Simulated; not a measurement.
## Run report: Si2H7Cl, molecular dynamics (part 1 of 3)

The run: molecular dynamics of Si2H7Cl. Method and program: RKS PBE0-D4/6-31G*.

It belongs to a series of runs on one base structure; here: dynamics from the highest image of the converged band. Figures and captions count atoms from 1; the log counts them from 0 in places.

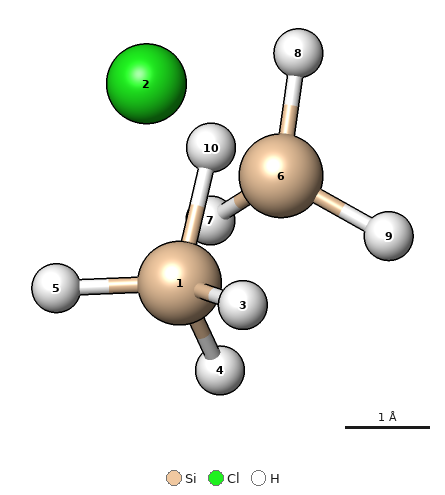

Fig. 1: The starting structure (ball-and-stick view, seen at a tilt; atoms are numbered from 1 in the order of the input). Bond lengths as drawn: H–Si 1.47 to 1.71 Å.

**Results in brief**

- outcome: finished
- mean temperature over the second half: 2424 K
- trajectory: 200 steps, 100 fs
- ensemble: nve
- temperature in the input: 300.0 K
- time step: 0.5 fs
- potential energy (last step): −28379.6159 eV
- mean-field energy (last step): −28379.4994 eV
- largest force (length of the vector) (last step): 2.828 eV/Å
- hardware: 1 thread of Intel Xeon (Granite Rapids), 32 GiB of memory available, shared host
- wall time: 5.8 min
- peak memory: 0.15 GiB

**Remarks**

So short a trajectory is not equilibrated.

**The input**
```yaml
crystal:
  periodic: [false, false, false]
  atoms:
    - { symbol: Si, position_ang: [-0.20209, -0.038992, 0.009166] }
    - { symbol: Cl, position_ang: [0.432116, -0.905311, 2.405525] }
    - { symbol: H, position_ang: [0.761707, 1.039176, 0.29368] }
    - { symbol: H, position_ang: [-1.066886, 0.496487, -1.106192] }
    - { symbol: H, position_ang: [0.199848, -1.386223, -0.43439] }
    - { symbol: Si, position_ang: [-2.563387, 0.208061, 0.991545] }
    - { symbol: H, position_ang: [-3.217022, -0.661751, -0.014778] }
    - { symbol: H, position_ang: [-3.03196, -0.100155, 2.365432] }
    - { symbol: H, position_ang: [-2.686315, 1.652828, 0.685195] }
    - { symbol: H, position_ang: [-0.99241, -0.304121, 1.499119] }
basis:
  gaussian: { orbitals: "6-31G*" }
hamiltonian:
  xc: pbe0
  dispersion: d4
md:
  timestep: 0.5
  n_steps: 200
  ensemble: nve
  temperature: 300.0
  initial_velocities: maxwell_boltzmann
  seed: 7832
```

Launched with:
```bash
dft run input.yaml --threads 1 --pin off --max-ram 2048MiB --backend cpu --events-out ev --progress --plain --runs-dir out
```

**Log**
```
Engine: dft, x86_64-unknown-linux-gnu
Functional definition: PBE0
  parameter a = 0.25
  parameter kappa = 0.804
  parameter beta = 0.06672455060314922
  exchange = (1 - a)*pbe_x(kappa = kappa, mu = beta*pi^2/3) + a*exact_x
  correlation = pbe_c(beta = beta)
771 factors; integrals over basis functions are off by at most 7.2e-4 eV
mean field evaluation 1: about -28376.4426 eV, gradient 1.6e1 eV
mean field evaluation 2: about -28375.6115 eV, gradient 2.3e1 eV
mean field evaluation 4: about -28377.2487 eV, gradient 5.5e-1 eV
mean field evaluation 8: about -28377.2697 eV, gradient 1.3e-2 eV
mean field -28377.26971116 eV, -1042.8454270810 hartree, gradient 2.2e-5 eV, S^2 0.000000; 0 other end points of the search recorded, 0 dependent functions left out
the calculation of the forces begins
reference -28377.26974062 eV, -1042.8454281635 hartree; 26, 26 occupied and 45, 45 virtual orbitals, 771 factors
md step     0: t =     0.00 fs  T =   300.0 K  F+E_penalty+E_count = -28377.45830030 eV  E_kin = 0.310224 eV  conserved = -28377.14807631 eV  (24 SCF iters)
these checks for a lower state are left out or cut short: starts, cluster_reference, orbital_swaps, neighbouring_geometries, increment
771 factors; integrals over basis functions are off by at most 7.2e-4 eV
mean field evaluation 16: about -28377.2462 eV, gradient 4.8e-1 eV
mean field -28377.26727284 eV, -1042.8453374742 hartree, gradient 7.3e-6 eV, S^2 0.000000; 0 other end points of the search recorded, 0 dependent functions left out
the calculation of the forces begins
reference -28377.26730227 eV, -1042.8453385559 hartree; 26, 26 occupied and 45, 45 virtual orbitals, 771 factors
md step     1: t =     0.50 fs  T =   297.8 K  F+E_penalty+E_count = -28377.45603401 eV  E_kin = 0.307978 eV  conserved = -28377.14805583 eV  (23 SCF iters)
[... from here on the SCF iterations and repeated set-up lines of each step are left out, up to the last step ...]
md step     2: t =     1.00 fs  T =   291.5 K  F+E_penalty+E_count = -28377.44942047 eV  E_kin = 0.301417 eV  conserved = -28377.14800307 eV  (23 SCF iters)
md step     3: t =     1.50 fs  T =   281.8 K  F+E_penalty+E_count = -28377.43928252 eV  E_kin = 0.291354 eV  conserved = -28377.14792806 eV  (23 SCF iters)
md step     4: t =     2.00 fs  T =   269.8 K  F+E_penalty+E_count = -28377.42679867 eV  E_kin = 0.278954 eV  conserved = -28377.14784446 eV  (23 SCF iters)
md step     5: t =     2.50 fs  T =   256.8 K  F+E_penalty+E_count = -28377.41329390 eV  E_kin = 0.265529 eV  conserved = -28377.14776500 eV  (21 SCF iters)
md step     6: t =     3.00 fs  T =   244.0 K  F+E_penalty+E_count = -28377.40002352 eV  E_kin = 0.252321 eV  conserved = -28377.14770250 eV  (22 SCF iters)
md step     7: t =     3.50 fs  T =   232.4 K  F+E_penalty+E_count = -28377.38797662 eV  E_kin = 0.240311 eV  conserved = -28377.14766553 eV  (22 SCF iters)
md step     8: t =     4.00 fs  T =   222.5 K  F+E_penalty+E_count = -28377.37774045 eV  E_kin = 0.230083 eV  conserved = -28377.14765760 eV  (22 SCF iters)
md step     9: t =     4.50 fs  T =   214.5 K  F+E_penalty+E_count = -28377.36944365 eV  E_kin = 0.221767 eV  conserved = -28377.14767688 eV  (22 SCF iters)
md step    10: t =     5.00 fs  T =   208.0 K  F+E_penalty+E_count = -28377.36278404 eV  E_kin = 0.215068 eV  conserved = -28377.14771635 eV  (21 SCF iters)
md step    11: t =     5.50 fs  T =   202.5 K  F+E_penalty+E_count = -28377.35713310 eV  E_kin = 0.209366 eV  conserved = -28377.14776719 eV  (22 SCF iters)
md step    12: t =     6.00 fs  T =   197.2 K  F+E_penalty+E_count = -28377.35168726 eV  E_kin = 0.203869 eV  conserved = -28377.14781793 eV  (22 SCF iters)
md step    13: t =     6.50 fs  T =   191.3 K  F+E_penalty+E_count = -28377.34564612 eV  E_kin = 0.197788 eV  conserved = -28377.14785823 eV  (22 SCF iters)
md step    14: t =     7.00 fs  T =   184.2 K  F+E_penalty+E_count = -28377.33838068 eV  E_kin = 0.190502 eV  conserved = -28377.14787878 eV  (22 SCF iters)
md step    15: t =     7.50 fs  T =   175.7 K  F+E_penalty+E_count = -28377.32957459 eV  E_kin = 0.181700 eV  conserved = -28377.14787428 eV  (22 SCF iters)
md step    16: t =     8.00 fs  T =   165.8 K  F+E_penalty+E_count = -28377.31931261 eV  E_kin = 0.171470 eV  conserved = -28377.14784298 eV  (23 SCF iters)
md step    17: t =     8.50 fs  T =   155.0 K  F+E_penalty+E_count = -28377.30810657 eV  E_kin = 0.160319 eV  conserved = -28377.14778755 eV  (23 SCF iters)
md step    18: t =     9.00 fs  T =   144.2 K  F+E_penalty+E_count = -28377.29684788 eV  E_kin = 0.149132 eV  conserved = -28377.14771592 eV  (23 SCF iters)
md step    19: t =     9.50 fs  T =   134.5 K  F+E_penalty+E_count = -28377.28668253 eV  E_kin = 0.139042 eV  conserved = -28377.14764016 eV  (23 SCF iters)
md step    20: t =    10.00 fs  T =   126.9 K  F+E_penalty+E_count = -28377.27882062 eV  E_kin = 0.131247 eV  conserved = -28377.14757410 eV  (23 SCF iters)
md step    21: t =    10.50 fs  T =   122.6 K  F+E_penalty+E_count = -28377.27431086 eV  E_kin = 0.126779 eV  conserved = -28377.14753175 eV  (25 SCF iters)
md step    22: t =    11.00 fs  T =   122.1 K  F+E_penalty+E_count = -28377.27382198 eV  E_kin = 0.126299 eV  conserved = -28377.14752326 eV  (23 SCF iters)
md step    23: t =    11.50 fs  T =   125.7 K  F+E_penalty+E_count = -28377.27748668 eV  E_kin = 0.129935 eV  conserved = -28377.14755202 eV  (23 SCF iters)
md step    24: t =    12.00 fs  T =   132.7 K  F+E_penalty+E_count = -28377.28485179 eV  E_kin = 0.137239 eV  conserved = -28377.14761308 eV  (23 SCF iters)
md step    25: t =    12.50 fs  T =   142.4 K  F+E_penalty+E_count = -28377.29495399 eV  E_kin = 0.147259 eV  conserved = -28377.14769465 eV  (23 SCF iters)
md step    26: t =    13.00 fs  T =   153.5 K  F+E_penalty+E_count = -28377.30650438 eV  E_kin = 0.158723 eV  conserved = -28377.14778119 eV  (23 SCF iters)
md step    27: t =    13.50 fs  T =   164.7 K  F+E_penalty+E_count = -28377.31813514 eV  E_kin = 0.170279 eV  conserved = -28377.14785608 eV  (23 SCF iters)
md step    28: t =    14.00 fs  T =   174.8 K  F+E_penalty+E_count = -28377.32865391 eV  E_kin = 0.180746 eV  conserved = -28377.14790767 eV  (23 SCF iters)
md step    29: t =    14.50 fs  T =   183.1 K  F+E_penalty+E_count = -28377.33724171 eV  E_kin = 0.189313 eV  conserved = -28377.14792851 eV  (22 SCF iters)
md step    30: t =    15.00 fs  T =   189.2 K  F+E_penalty+E_count = -28377.34356755 eV  E_kin = 0.195649 eV  conserved = -28377.14791825 eV  (23 SCF iters)
md step    31: t =    15.50 fs  T =   193.3 K  F+E_penalty+E_count = -28377.34779750 eV  E_kin = 0.199915 eV  conserved = -28377.14788263 eV  (23 SCF iters)
md step    32: t =    16.00 fs  T =   196.0 K  F+E_penalty+E_count = -28377.35050733 eV  E_kin = 0.202675 eV  conserved = -28377.14783201 eV  (23 SCF iters)
md step    33: t =    16.50 fs  T =   198.0 K  F+E_penalty+E_count = -28377.35252122 eV  E_kin = 0.204741 eV  conserved = -28377.14777974 eV  (23 SCF iters)
md step    34: t =    17.00 fs  T =   200.1 K  F+E_penalty+E_count = -28377.35470786 eV  E_kin = 0.206970 eV  conserved = -28377.14773829 eV  (28 SCF iters)
md step    35: t =    17.50 fs  T =   203.1 K  F+E_penalty+E_count = -28377.35777806 eV  E_kin = 0.210060 eV  conserved = -28377.14771837 eV  (27 SCF iters)
md step    36: t =    18.00 fs  T =   207.3 K  F+E_penalty+E_count = -28377.36211850 eV  E_kin = 0.214392 eV  conserved = -28377.14772644 eV  (28 SCF iters)
md step    37: t =    18.50 fs  T =   212.7 K  F+E_penalty+E_count = -28377.36769505 eV  E_kin = 0.219933 eV  conserved = -28377.14776176 eV  (28 SCF iters)
md step    38: t =    19.00 fs  T =   218.8 K  F+E_penalty+E_count = -28377.37405217 eV  E_kin = 0.226233 eV  conserved = -28377.14781888 eV  (28 SCF iters)
md step    39: t =    19.50 fs  T =   224.9 K  F+E_penalty+E_count = -28377.38040221 eV  E_kin = 0.232516 eV  conserved = -28377.14788640 eV  (27 SCF iters)
md step    40: t =    20.00 fs  T =   230.0 K  F+E_penalty+E_count = -28377.38579818 eV  E_kin = 0.237848 eV  conserved = -28377.14795012 eV  (27 SCF iters)
md step    41: t =    20.50 fs  T =   233.4 K  F+E_penalty+E_count = -28377.38935299 eV  E_kin = 0.241358 eV  conserved = -28377.14799524 eV  (27 SCF iters)
md step    42: t =    21.00 fs  T =   234.5 K  F+E_penalty+E_count = -28377.39046428 eV  E_kin = 0.242454 eV  conserved = -28377.14801008 eV  (24 SCF iters)
md step    43: t =    21.50 fs  T =   233.1 K  F+E_penalty+E_count = -28377.38899355 eV  E_kin = 0.241005 eV  conserved = -28377.14798852 eV  (28 SCF iters)
md step    44: t =    22.00 fs  T =   229.6 K  F+E_penalty+E_count = -28377.38535651 eV  E_kin = 0.237424 eV  conserved = -28377.14793230 eV  (28 SCF iters)
md step    45: t =    22.50 fs  T =   225.0 K  F+E_penalty+E_count = -28377.38049427 eV  E_kin = 0.232643 eV  conserved = -28377.14785133 eV  (22 SCF iters)
md step    46: t =    23.00 fs  T =   220.4 K  F+E_penalty+E_count = -28377.37572262 eV  E_kin = 0.227962 eV  conserved = -28377.14776072 eV  (22 SCF iters)
md step    47: t =    23.50 fs  T =   217.4 K  F+E_penalty+E_count = -28377.37249446 eV  E_kin = 0.224816 eV  conserved = -28377.14767844 eV  (23 SCF iters)
md step    48: t =    24.00 fs  T =   217.1 K  F+E_penalty+E_count = -28377.37212810 eV  E_kin = 0.224509 eV  conserved = -28377.14761916 eV  (21 SCF iters)
md step    49: t =    24.50 fs  T =   220.5 K  F+E_penalty+E_count = -28377.37557473 eV  E_kin = 0.227982 eV  conserved = -28377.14759231 eV  (21 SCF iters)
md step    50: t =    25.00 fs  T =   227.9 K  F+E_penalty+E_count = -28377.38327301 eV  E_kin = 0.235673 eV  conserved = -28377.14760003 eV  (22 SCF iters)
md step    51: t =    25.50 fs  T =   239.3 K  F+E_penalty+E_count = -28377.39511708 eV  E_kin = 0.247480 eV  conserved = -28377.14763715 eV  (21 SCF iters)
md step    52: t =    26.00 fs  T =   254.2 K  F+E_penalty+E_count = -28377.41053280 eV  E_kin = 0.262839 eV  conserved = -28377.14769400 eV  (21 SCF iters)
md step    53: t =    26.50 fs  T =   271.6 K  F+E_penalty+E_count = -28377.42862943 eV  E_kin = 0.280871 eV  conserved = -28377.14775867 eV  (22 SCF iters)
md step    54: t =    27.00 fs  T =   290.7 K  F+E_penalty+E_count = -28377.44838756 eV  E_kin = 0.300568 eV  conserved = -28377.14781999 eV  (22 SCF iters)
md step    55: t =    27.50 fs  T =   310.4 K  F+E_penalty+E_count = -28377.46884019 eV  E_kin = 0.320972 eV  conserved = -28377.14786837 eV  (21 SCF iters)
md step    56: t =    28.00 fs  T =   330.1 K  F+E_penalty+E_count = -28377.48922060 eV  E_kin = 0.341322 eV  conserved = -28377.14789859 eV  (22 SCF iters)
md step    57: t =    28.50 fs  T =   349.2 K  F+E_penalty+E_count = -28377.50905417 eV  E_kin = 0.361146 eV  conserved = -28377.14790807 eV  (22 SCF iters)
md step    58: t =    29.00 fs  T =   367.8 K  F+E_penalty+E_count = -28377.52819785 eV  E_kin = 0.380301 eV  conserved = -28377.14789731 eV  (22 SCF iters)
md step    59: t =    29.50 fs  T =   385.8 K  F+E_penalty+E_count = -28377.54682930 eV  E_kin = 0.398960 eV  conserved = -28377.14786938 eV  (22 SCF iters)
md step    60: t =    30.00 fs  T =   403.8 K  F+E_penalty+E_count = -28377.56539356 eV  E_kin = 0.417564 eV  conserved = -28377.14782958 eV  (22 SCF iters)
md step    61: t =    30.50 fs  T =   422.3 K  F+E_penalty+E_count = -28377.58451388 eV  E_kin = 0.436729 eV  conserved = -28377.14778515 eV  (22 SCF iters)
md step    62: t =    31.00 fs  T =   442.1 K  F+E_penalty+E_count = -28377.60487436 eV  E_kin = 0.457130 eV  conserved = -28377.14774438 eV  (23 SCF iters)
md step    63: t =    31.50 fs  T =   463.6 K  F+E_penalty+E_count = -28377.62708816 eV  E_kin = 0.479373 eV  conserved = -28377.14771505 eV  (23 SCF iters, 3 dispersion substeps)
md step    64: t =    32.00 fs  T =   487.3 K  F+E_penalty+E_count = -28377.65157374 eV  E_kin = 0.503870 eV  conserved = -28377.14770344 eV  (23 SCF iters, 3 dispersion substeps)
md step    65: t =    32.50 fs  T =   513.3 K  F+E_penalty+E_count = -28377.67846278 eV  E_kin = 0.530751 eV  conserved = -28377.14771177 eV  (23 SCF iters, 3 dispersion substeps)
md step    66: t =    33.00 fs  T =   541.4 K  F+E_penalty+E_count = -28377.70756662 eV  E_kin = 0.559828 eV  conserved = -28377.14773869 eV  (22 SCF iters, 3 dispersion substeps)
md step    67: t =    33.50 fs  T =   571.2 K  F+E_penalty+E_count = -28377.73840749 eV  E_kin = 0.590630 eV  conserved = -28377.14777785 eV  (28 SCF iters, 3 dispersion substeps)
md step    68: t =    34.00 fs  T =   602.0 K  F+E_penalty+E_count = -28377.77031505 eV  E_kin = 0.622494 eV  conserved = -28377.14782075 eV  (27 SCF iters, 3 dispersion substeps)
md step    69: t =    34.50 fs  T =   633.1 K  F+E_penalty+E_count = -28377.80256219 eV  E_kin = 0.654704 eV  conserved = -28377.14785799 eV  (28 SCF iters, 3 dispersion substeps)
md step    70: t =    35.00 fs  T =   664.0 K  F+E_penalty+E_count = -28377.83451373 eV  E_kin = 0.686631 eV  conserved = -28377.14788237 eV  (27 SCF iters, 3 dispersion substeps)
md step    71: t =    35.50 fs  T =   694.2 K  F+E_penalty+E_count = -28377.86575149 eV  E_kin = 0.717863 eV  conserved = -28377.14788819 eV  (27 SCF iters, 3 dispersion substeps)
md step    72: t =    36.00 fs  T =   723.6 K  F+E_penalty+E_count = -28377.89615915 eV  E_kin = 0.748286 eV  conserved = -28377.14787363 eV  (28 SCF iters, 3 dispersion substeps)
md step    73: t =    36.50 fs  T =   752.5 K  F+E_penalty+E_count = -28377.92594932 eV  E_kin = 0.778109 eV  conserved = -28377.14784077 eV  (22 SCF iters, 3 dispersion substeps)
md step    74: t =    37.00 fs  T =   781.2 K  F+E_penalty+E_count = -28377.95563408 eV  E_kin = 0.807840 eV  conserved = -28377.14779394 eV  (22 SCF iters, 3 dispersion substeps)
md step    75: t =    37.50 fs  T =   810.6 K  F+E_penalty+E_count = -28377.98595197 eV  E_kin = 0.838212 eV  conserved = -28377.14774000 eV  (22 SCF iters, 3 dispersion substeps)
md step    76: t =    38.00 fs  T =   841.4 K  F+E_penalty+E_count = -28378.01776110 eV  E_kin = 0.870074 eV  conserved = -28377.14768664 eV  (22 SCF iters, 3 dispersion substeps)
md step    77: t =    38.50 fs  T =   874.5 K  F+E_penalty+E_count = -28378.05191459 eV  E_kin = 0.904273 eV  conserved = -28377.14764194 eV  (22 SCF iters, 3 dispersion substeps)
md step    78: t =    39.00 fs  T =   910.5 K  F+E_penalty+E_count = -28378.08912979 eV  E_kin = 0.941516 eV  conserved = -28377.14761402 eV  (22 SCF iters, 3 dispersion substeps)
md step    79: t =    39.50 fs  T =   949.9 K  F+E_penalty+E_count = -28378.12986314 eV  E_kin = 0.982255 eV  conserved = -28377.14760823 eV  (22 SCF iters, 3 dispersion substeps)
md step    80: t =    40.00 fs  T =   992.8 K  F+E_penalty+E_count = -28378.17421643 eV  E_kin = 1.026588 eV  conserved = -28377.14762805 eV  (22 SCF iters, 3 dispersion substeps)
md step    81: t =    40.50 fs  T =  1038.8 K  F+E_penalty+E_count = -28378.22188924 eV  E_kin = 1.074218 eV  conserved = -28377.14767156 eV  (22 SCF iters, 3 dispersion substeps)
md step    82: t =    41.00 fs  T =  1087.4 K  F+E_penalty+E_count = -28378.27220558 eV  E_kin = 1.124473 eV  conserved = -28377.14773283 eV  (22 SCF iters, 3 dispersion substeps)
md step    83: t =    41.50 fs  T =  1137.6 K  F+E_penalty+E_count = -28378.32421278 eV  E_kin = 1.176412 eV  conserved = -28377.14780127 eV  (22 SCF iters, 3 dispersion substeps)
md step    84: t =    42.00 fs  T =  1188.5 K  F+E_penalty+E_count = -28378.37684252 eV  E_kin = 1.228978 eV  conserved = -28377.14786495 eV  (23 SCF iters, 3 dispersion substeps)
md step    85: t =    42.50 fs  T =  1239.0 K  F+E_penalty+E_count = -28378.42909600 eV  E_kin = 1.281182 eV  conserved = -28377.14791354 eV  (22 SCF iters, 3 dispersion substeps)
md step    86: t =    43.00 fs  T =  1288.4 K  F+E_penalty+E_count = -28378.48021017 eV  E_kin = 1.332271 eV  conserved = -28377.14793945 eV  (22 SCF iters, 3 dispersion substeps)
md step    87: t =    43.50 fs  T =  1336.3 K  F+E_penalty+E_count = -28378.52977182 eV  E_kin = 1.381831 eV  conserved = -28377.14794089 eV  (27 SCF iters, 3 dispersion substeps)
md step    88: t =    44.00 fs  T =  1382.7 K  F+E_penalty+E_count = -28378.57775110 eV  E_kin = 1.429831 eV  conserved = -28377.14792030 eV  (26 SCF iters, 3 dispersion substeps)
md step    89: t =    44.50 fs  T =  1427.9 K  F+E_penalty+E_count = -28378.62445852 eV  E_kin = 1.476573 eV  conserved = -28377.14788560 eV  (24 SCF iters, 3 dispersion substeps)
md step    90: t =    45.00 fs  T =  1472.4 K  F+E_penalty+E_count = -28378.67043130 eV  E_kin = 1.522585 eV  conserved = -28377.14784645 eV  (23 SCF iters, 3 dispersion substeps)
md step    91: t =    45.50 fs  T =  1516.8 K  F+E_penalty+E_count = -28378.71628306 eV  E_kin = 1.568470 eV  conserved = -28377.14781275 eV  (23 SCF iters, 3 dispersion substeps)
md step    92: t =    46.00 fs  T =  1561.5 K  F+E_penalty+E_count = -28378.76254760 eV  E_kin = 1.614755 eV  conserved = -28377.14779293 eV  (23 SCF iters, 3 dispersion substeps)
md step    93: t =    46.50 fs  T =  1607.0 K  F+E_penalty+E_count = -28378.80954923 eV  E_kin = 1.661757 eV  conserved = -28377.14779180 eV  (23 SCF iters, 3 dispersion substeps)
md step    94: t =    47.00 fs  T =  1653.2 K  F+E_penalty+E_count = -28378.85732795 eV  E_kin = 1.709518 eV  conserved = -28377.14781013 eV  (23 SCF iters, 3 dispersion substeps)
md step    95: t =    47.50 fs  T =  1699.9 K  F+E_penalty+E_count = -28378.90562967 eV  E_kin = 1.757786 eV  conserved = -28377.14784404 eV  (23 SCF iters, 3 dispersion substeps)
md step    96: t =    48.00 fs  T =  1746.5 K  F+E_penalty+E_count = -28378.95395939 eV  E_kin = 1.806072 eV  conserved = -28377.14788752 eV  (23 SCF iters, 3 dispersion substeps)
md step    97: t =    48.50 fs  T =  1792.6 K  F+E_penalty+E_count = -28379.00167364 eV  E_kin = 1.853739 eV  conserved = -28377.14793420 eV  (23 SCF iters, 3 dispersion substeps)
md step    98: t =    49.00 fs  T =  1837.5 K  F+E_penalty+E_count = -28379.04808319 eV  E_kin = 1.900106 eV  conserved = -28377.14797765 eV  (23 SCF iters, 3 dispersion substeps)
md step    99: t =    49.50 fs  T =  1880.4 K  F+E_penalty+E_count = -28379.09254515 eV  E_kin = 1.944530 eV  conserved = -28377.14801481 eV  (25 SCF iters, 3 dispersion substeps)
md step   100: t =    50.00 fs  T =  1921.0 K  F+E_penalty+E_count = -28379.13452152 eV  E_kin = 1.986478 eV  conserved = -28377.14804375 eV  (25 SCF iters, 3 dispersion substeps)
md step   101: t =    50.50 fs  T =  1958.8 K  F+E_penalty+E_count = -28379.17361210 eV  E_kin = 2.025549 eV  conserved = -28377.14806332 eV  (25 SCF iters, 3 dispersion substeps)
md step   102: t =    51.00 fs  T =  1993.6 K  F+E_penalty+E_count = -28379.20957133 eV  E_kin = 2.061498 eV  conserved = -28377.14807290 eV  (25 SCF iters, 3 dispersion substeps)
md step   103: t =    51.50 fs  T =  2025.2 K  F+E_penalty+E_count = -28379.24232092 eV  E_kin = 2.094249 eV  conserved = -28377.14807188 eV  (25 SCF iters, 3 dispersion substeps)
md step   104: t =    52.00 fs  T =  2053.9 K  F+E_penalty+E_count = -28379.27196253 eV  E_kin = 2.123903 eV  conserved = -28377.14805944 eV  (23 SCF iters, 3 dispersion substeps)
```
